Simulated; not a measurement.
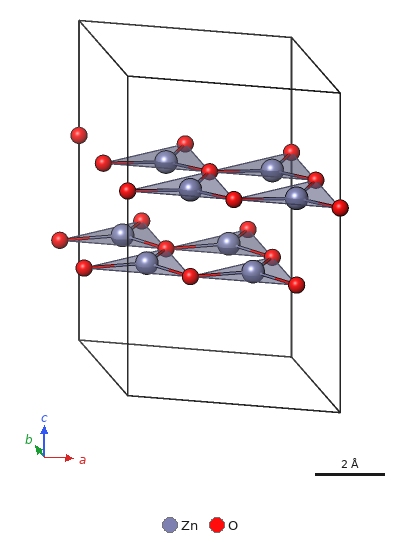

The structure as given in the input (polyhedral view of the 2 × 2 repeat of the cell, with the vacuum cut short, seen slightly off an axis; polyhedra are completed across the faces of the cell).

Single-point calculation, with input and output: ZnO

System: ZnO (slab, 4 atoms in the cell).
Method: DFT, PBE, dispersion d3bj, plane waves, PAW, no spin polarisation.

**The input**
```yaml
crystal:
  lattice:
    - [3.2709157663, 0.0, 0.0]
    - [-1.6354578832, 2.8326961472, 0.0]
    - [0.0, 0.0, 32.6]
  atoms:
    - { symbol: Zn, position: [0.3333333333, 0.6666666667, 0.4599966306] }
    - { symbol: O, position: [0.6666666667, 0.3333333333, 0.4586548166] }
    - { symbol: Zn, position: [0.6666666667, 0.3333333333, 0.5395701556] }
    - { symbol: O, position: [0.0, 0.0, 0.5417783971] }
  periodic: [true, true, false]
basis:
  ecutwfc: 420
kpoints:
  mp_grid: { grid: [12, 12, 1], shift: [0.5, 0.5, 0.0] }
hamiltonian:
  xc: pbe
  dispersion: d3bj
scf:
  occupations: { method: methfessel_paxton, width: 0.001 }
  initial_density: { chi_scale: 0.0 }
output:
  forces: true
  eigenvalues: true
  stress: true
```

Machine: 1 thread of Intel Xeon @ 2.50GHz (Skylake/Cascade Lake), 189 GiB of memory available, shared host.

Run as:
```bash
dft run input.yaml --threads 1 --pin off --max-ram 2560MiB --backend cpu --events-out ev --progress --plain --runs-dir out
```

**Output**
```
Warning: crystal.symmetry: narrowed to the stabiliser of the k-point mesh — unitary ops 6 → 2; excluded 4 operations that carry a point of the 12×12×1 mesh (shift [0.5, 0.5, 0]) off the mesh (the run samples exactly the mesh kpoints.mp_grid names, as under crystal.symmetry.detect: false, and its converged state has the mesh's symmetry, not the crystal's; ε∞, the Born charges and the force constants of a linear response (`dielectric:` by the response, `phonons.method: dfpt`) are averaged over those of the crystal's operations that the state keeps within a tolerance, where `mesh_tensors`, `unaveraged_element` or `gamma_mean_max_change_ev_ang2` stands beside them; a row that `dielectric.field_direction` solves alone is averaged likewise, with nothing beside; a Γ-centred mesh of equal divisions is mapped onto itself by every operation and keeps the whole group, as does a half-shifted one under kpoints.further_shifts: images)
Engine: dft, x86_64-unknown-linux-gnu
Pseudopotentials: kind: paw
Pseudopotential: Zn, paw, valence charge 12, recommended cutoff 420 eV (normal), Zn.paw
Pseudopotential: O, paw, valence charge 6, recommended cutoff 420 eV (normal), O.paw
Functional definition: PBE
  parameter kappa = 0.804
  parameter beta = 0.06672455060314922
  exchange = pbe_x(kappa = kappa, mu = beta*pi^2/3)
  correlation = pbe_c(beta = beta)
Crystal: 4 atoms, lattice volume = 302.056 Å³
Basis set: ecut = 420 eV, 6049 PW (Γ), exchange–correlation on 48×48×450 points (8 copies of the dense FFT grid, shifted against one another)
Bands: 22, of which v1, the nominal top of the filled ones, is band 18 counted from 1 (17 counted from 0)
Symmetry: 2 space group operations
k-points: 42 of 144 (time reversal used)
Non-local potential: Zn, projectors of the file, l = 0: 2, l = 1: 2, l = 2: 3, l = 3: 1
Non-local potential: O, projectors of the file, l = 0: 2, l = 1: 2, l = 2: 1
PAW form: soft (Blöchl's): semilocal exchange-correlation on the pseudo side does not see the compensation charge
PAW one-centre angular grid: Zn, 590 points (default); XC on 64 Gauss nodes
PAW one-centre angular grid: O, 110 points (default); XC on 64 Gauss nodes
Initial density: superposition of atomic densities (chi_scale 0, normalization cell)
Initial wavefunctions: pseudopotential atomic-orbital guess
Functional: x = pbe(κ = 0.804, μ = 0.2195149727645171), c = pbe(β = 0.06672455060314922)
SCF iter   1: F=—  HF=-7777.315952 eV  |F-HF|=—  |Δ(HF+E_count)|=         —  Δρ=6.29e-2  dr2=1.36e1  ethr=3.10e-3  ⟨swp⟩=12.3  Hψ=7104  notcnv=0
preconditioner: auto → Resta (q_TF=auto, 1.914 Å⁻¹)  ε∞=2.2  [insulator: Δε(μ)=2.264 eV  Ē_g=11.761 eV  σ=0.001 eV  W_gap=1.00  n_scr=18 (ndim 8)  ℏωp=12.8 eV  f_vac=0.792  D(μ)=0.00/eV (n_scr^D=0)  ε∞_Penn≈2.2  vacuum switching on, ρ_ref=1.0e-2 e/Å³]
SCF iter   2: F=—  HF=-7774.049580 eV  |F-HF|=—  |Δ(HF+E_count)|=    3.27e0  S|Δr|=    0.00e0  Δρ=3.83e-2  dr2=2.24e0  ethr=3.10e-3  ⟨swp⟩=4.0  Hψ=2663  notcnv=0
SCF iter   3: F=—  HF=-7773.491547 eV  |F-HF|=—  |Δ(HF+E_count)|=   5.58e-1  S|Δr|=    0.00e0  Δρ=9.74e-3  dr2=2.20e-1  ethr=3.10e-3  ⟨swp⟩=2.8  Hψ=2317  notcnv=0
SCF iter   4: F=—  HF=-7773.468483 eV  |F-HF|=—  |Δ(HF+E_count)|=   2.31e-2  S|Δr|=    0.00e0  Δρ=6.55e-3  dr2=6.60e-2  ethr=6.11e-4  ⟨swp⟩=3.6  Hψ=2829  notcnv=0
SCF iter   5: F=—  HF=-7773.435987 eV  |F-HF|=—  |Δ(HF+E_count)|=   3.25e-2  S|Δr|=    0.00e0  Δρ=1.44e-3  dr2=6.07e-3  ethr=1.83e-4  ⟨swp⟩=2.8  Hψ=1859  notcnv=0
SCF iter   6: F=—  HF=-7773.435250 eV  |F-HF|=—  |Δ(HF+E_count)|=   7.37e-4  S|Δr|=    0.00e0  Δρ=7.17e-4  dr2=2.40e-3  ethr=1.69e-5  ⟨swp⟩=4.1  Hψ=2653  notcnv=0
SCF iter   7: F=—  HF=-7773.434771 eV  |F-HF|=—  |Δ(HF+E_count)|=   4.79e-4  S|Δr|=    0.00e0  Δρ=3.44e-4  dr2=4.92e-4  ethr=6.66e-6  ⟨swp⟩=3.8  Hψ=1702  notcnv=0
SCF iter   8: F=—  HF=-7773.434680 eV  |F-HF|=—  |Δ(HF+E_count)|=   9.11e-5  S|Δr|=    0.00e0  Δρ=1.03e-4  dr2=4.07e-5  ethr=1.37e-6  ⟨swp⟩=3.5  Hψ=1933  notcnv=0
SCF iter   9: F=—  HF=-7773.434661 eV  |F-HF|=—  |Δ(HF+E_count)|=   1.90e-5  S|Δr|=    0.00e0  Δρ=2.75e-5  dr2=1.96e-6  ethr=1.13e-7  ⟨swp⟩=4.3  Hψ=2082  notcnv=0
SCF iter  10: F=—  HF=-7773.434661 eV  |F-HF|=—  |Δ(HF+E_count)|=   2.20e-7  S|Δr|=    0.00e0  Δρ=1.11e-5  dr2=2.82e-7  ethr=5.44e-9  ⟨swp⟩=3.5  Hψ=2220  notcnv=0
SCF iter  11: F=-7773.434661 eV  HF=-7773.434661 eV  |F-HF|=4.21e-8  |Δ(HF+E_count)|=   9.21e-8  S|Δr|=    0.00e0  Δρ=6.01e-6  dr2=7.54e-8  ethr=2.78e-10  ⟨swp⟩=8.4  Hψ=6025  notcnv=0
SCF 1 converged in 11 iterations: F = -7773.434661 eV  dr2 = 7.54e-8
  greatest PAW one-centre occupation: 0.988 electrons in one spin orbital (limit 2), on the Zn atom at site 0 (counted from 0), in its partial waves of l = 2
```

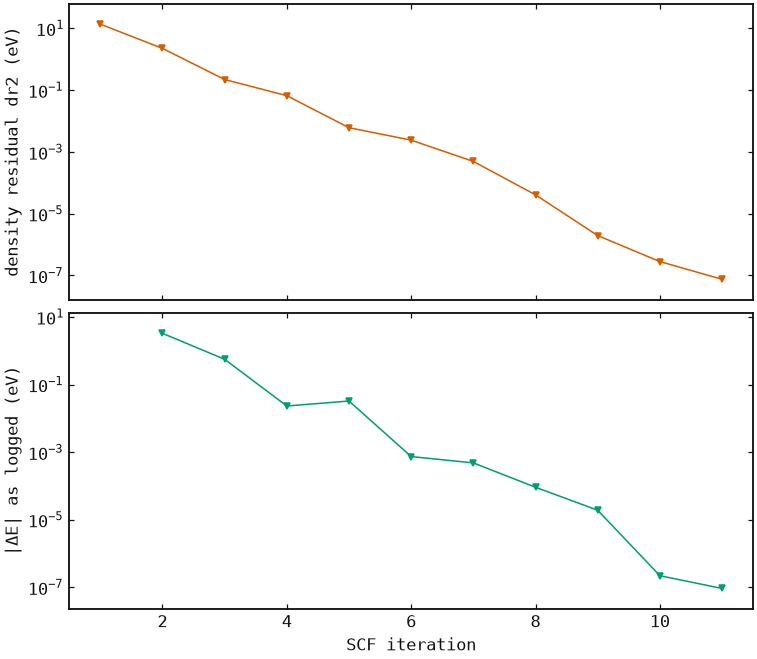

Convergence of the self-consistent field: density residual dr2 and size of the energy change against the SCF iteration. The residual falls at every step.

```
SCF converged after 11 iterations
Stability not checked: this state was not tested for a lower state beside it, because cold or Methfessel-Paxton smearing, or corrected tetrahedra, fill the levels in a way that the test cannot read (fill_not_monotonic; see scf.lower_state_search)
Free energy (F): -7773.434661 eV
Harris-Foulkes:  -7773.434661 eV  (|F-HF|=4.21e-8)
Internal energy: -7773.434661 eV  (E = F + TS)
E sigma→0 (E₀):  -7773.434661 eV
Fermi energy:    -4.501696 eV
Step filling:    the computed levels leave a gap of 1.1948 eV = 1194.8 smearing widths at the electron count; against every level under it full and every level over it empty, smearing changes F+E_penalty+E_count by +0.00e0 meV and its σ→0 estimate by +0.00e0 meV
--- Per-component energies (eV) ---
  E_band       = -389.837879
  E_kinetic    = 609.907357
  E_local      = -87302.607016  (includes V_loc(G=0)·N_el)
  E_nonlocal   = 1332.303174
  E_hartree    = 43066.661851
  E_xc         = -419.383710
  E_vxc        = -288.889022  (∫ρ·V_xc dr)
  E_paw        = -3977.291229  (= ΣΔE_a)
  E_vpaw       = -873.862139  (= ΣTr[D̂ρ^β])
  E_aug_tail   = 0.004198  (compensation charges beyond the density's cutoff)
  E_ewald      = 38917.523009
  E_disp       = -0.552295  (pairwise vdW)
  E_smearing   = -0.000000  (= −TS)
  E_closure    = 0.000000  (closes the sum)
  Σ components = -7773.434661   (vs F -7773.434661, Δ=0.00e0)
--- Forces (eV/Å), atoms counted from 1 ---
  atom   1  Zn    -0.00007566     0.00004368    -0.00126497
  atom   2  O      0.00006932    -0.00004002     0.00011827
  atom   3  Zn    -0.00016091     0.00009290    -0.00059797
  atom   4  O      0.00016632    -0.00009602     0.00174218
  max |Σ_I F_I| component: 2.49e-6 eV/Å
--- 2D stress c σ (N/m, compression-positive) ---
        1.503497      -0.000057       0.000000
       -0.000057       1.503431       0.000000
        0.000000       0.000000       0.000000
  P = ½ c Tr σ = 1.5035 N/m
--- Band table (eV; the first three rows and the last of 42) ---
  k-point 0: bands = ["-23.2611", "-22.5785", "-11.8439", "-11.7965", "-11.2602", "-11.2092", "-10.5214", "-10.4526", "-10.4042", "-9.9149", "-9.8332", "-9.7859", "-8.7698", "-6.9830", "-5.9306", "-5.7585", "-5.3535", "-5.1602", "-3.6838", "-2.0675 (-2.0675°)", "-0.4808", "0.0803"]
  k-point 1: bands = ["-23.1829", "-22.5067", "-11.8716", "-11.6822", "-11.2981", "-11.0952", "-10.6390", "-10.4720", "-10.4124", "-9.9460", "-9.8415", "-9.7919", "-8.4384", "-6.9552", "-6.4944", "-6.0549", "-5.9367", "-5.4466", "-2.9446", "-1.5879 (-1.5879°)", "-0.1917", "0.3541"]
  k-point 2: bands = ["-23.0618", "-22.3959", "-11.8815", "-11.4909", "-11.3205", "-10.9054", "-10.7960", "-10.4615", "-10.4237", "-10.0544", "-9.8026", "-9.7723", "-8.0401", "-7.5049", "-6.8559", "-6.4931", "-6.3332", "-5.8804", "-2.0723", "-0.9726 (-0.9726°)", "0.2114", "0.8570"]
  k-point 41: bands = ["-22.7752", "-22.1344", "-11.6599", "-11.1342", "-11.0154", "-10.9281", "-10.4860", "-10.4587", "-10.3365", "-10.1262", "-9.8184", "-9.7105", "-9.2457", "-8.7855", "-7.5362", "-6.8899", "-6.7188", "-5.9995", "-0.1323", "0.3906", "1.4117", "2.2775"]
  ° read free of the cell's end (the report's vacuum.weakly_bound_levels)
```

**Key numbers**

- outcome: converged
- electrons treated: 36
- free energy: −7773.4347 eV
- Fermi energy: −4.502 eV
- gap on the k-point mesh: 1.19 eV
- largest force (length of the vector): 0.002 eV/Å
- wall time: 83 s
- peak memory: 0.58 GiB

**Remarks**

Settings chosen away from the usual ones: kpoints.mp_grid.shift set to [0.5, 0.5, 0.0]; scf.occupations.method set to methfessel_paxton (from gaussian); scf.occupations.width set to 0.001 (from 0.02); scf.initial_density.chi_scale set to 0.0. Warnings of the run: the k-point mesh lowers the symmetry that the run can use.
